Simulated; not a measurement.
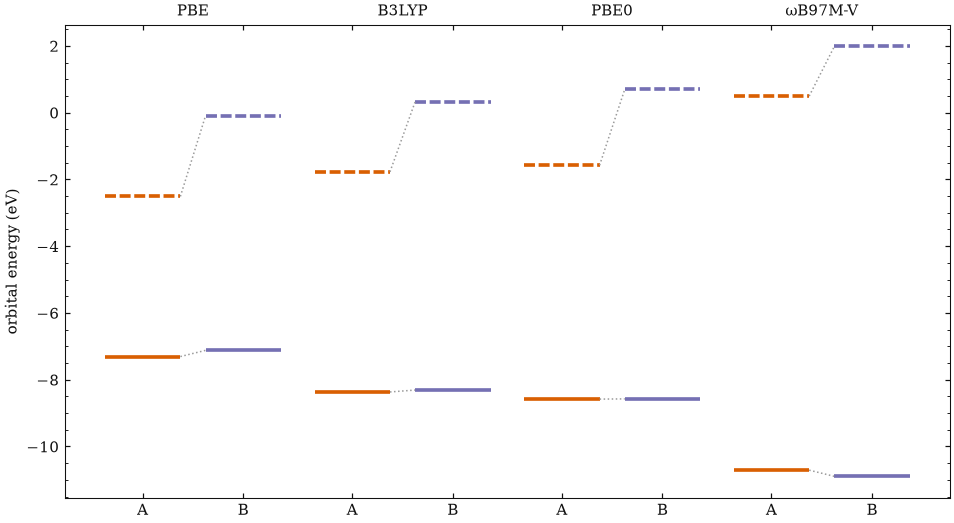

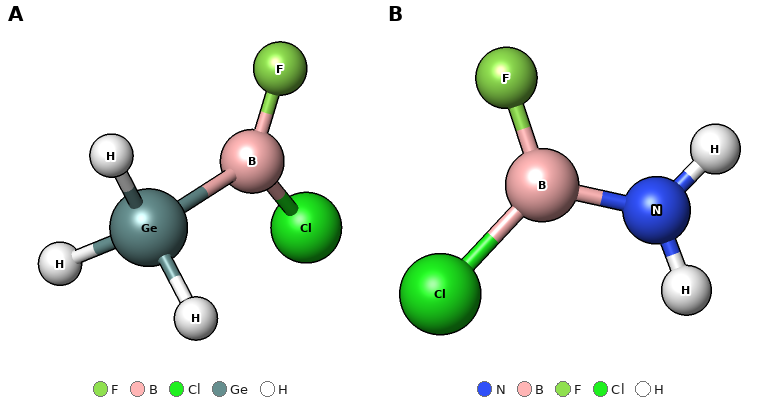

One change: A, BGeH₃ClF (SMILES F[B](Cl)[GeH3]), becomes B, BNH₂ClF (SMILES NB(F)Cl). GeH₃ on B is replaced by NH₂. HOMO (solid) and LUMO (dashed) computed in def2-TZVPP at PBE0-D4/def2-TZVP geometries, both minima by their frequencies, gas phase. Empty levels above zero depend strongly on the basis.

What does the change do to HOMO and LUMO?

PBE: the HOMO rises by 0.19 eV, the LUMO rises by 2.41 eV, and the separation goes from 4.80 to 7.03 eV. B3LYP: the HOMO rises by 0.06 eV, the LUMO rises by 2.10 eV, and the separation goes from 6.59 to 8.63 eV. PBE0: the HOMO hardly moves, the LUMO rises by 2.27 eV, and the separation goes from 7.01 to 9.27 eV. ωB97M-V: the HOMO falls by 0.19 eV, the LUMO rises by 1.49 eV, and the separation goes from 11.21 to 12.88 eV.

Do the functionals agree on the effect?

Not on every direction; the HOMO shift lies between −0.19 and 0.19 eV and the LUMO shift between 1.49 and 2.41 eV, while the separations themselves differ by up to 6.4 eV between functionals.
